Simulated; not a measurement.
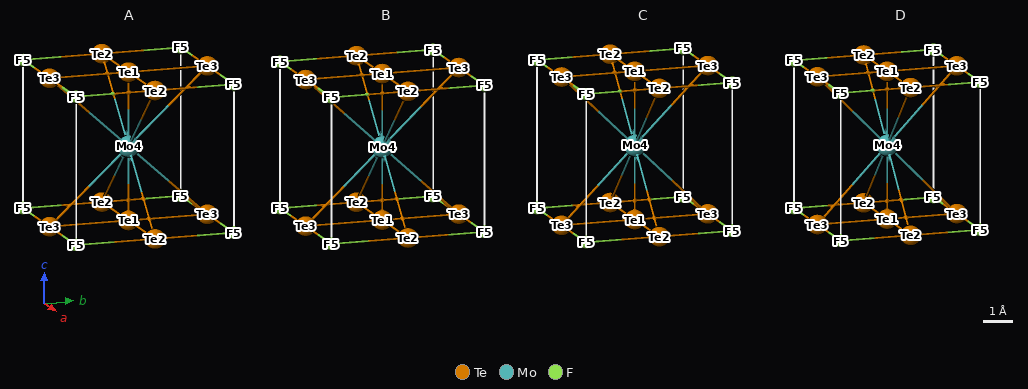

4 geometries from one relaxation of crystalline Te$_{3}$MoF (a generated structure, set up in P4/mmm) (coarse preliminary run), in shuffled order. The picture is a ball-and-stick view of the cell of the calculation, seen slightly off an axis.

These are results of an electronic-structure code, DFT PBE, scalar-relativistic, plane waves, PAW, not measurements. (plane-wave cutoff 420 eV; k-point mesh 4 × 4 × 4; occupations gaussian; smearing width 0.1 eV; collinear spin; cell and atoms relaxed; force threshold 0.04 eV/Å; at most 70 steps)

Q: Order the frames from highest to lowest energy.

A: D, C, B, A. They are steps 0, 1, 2, 7, at +524 meV per atom, +186 meV per atom, +42.5 meV per atom relative to the last. Over 5 accepted moves (7 points after the start) the energy falls by 524 meV per atom. All forces vanish by symmetry, so only the cell relaxes. Pressure: 18.15 GPa at the start and 0.15 GPa at the end. At 2 points the geometry stayed and the basis and grid were re-selected for the new cell (energy shift of 22.5 meV per atom at most each time). No atom moves by more than 0.005 Å relative to the cell. The volume changes by +28.7 %, with a = b 5.185 → 5.870 Å (+13.2 %), c 5.356 → 5.379 Å (+0.4 %). Some distances before and after: Te1–Te2 2.592 → 2.935 Å, Te2–F5 2.592 → 2.935 Å, Te2–Mo4 3.727 → 3.981 Å, Te1–Mo4 2.678 → 2.689 Å. The space group stays P4/mmm (No. 123). Cost: 2 min on 1 thread of Arm Neoverse V2, on a shared host, peak memory 0.57 GiB.
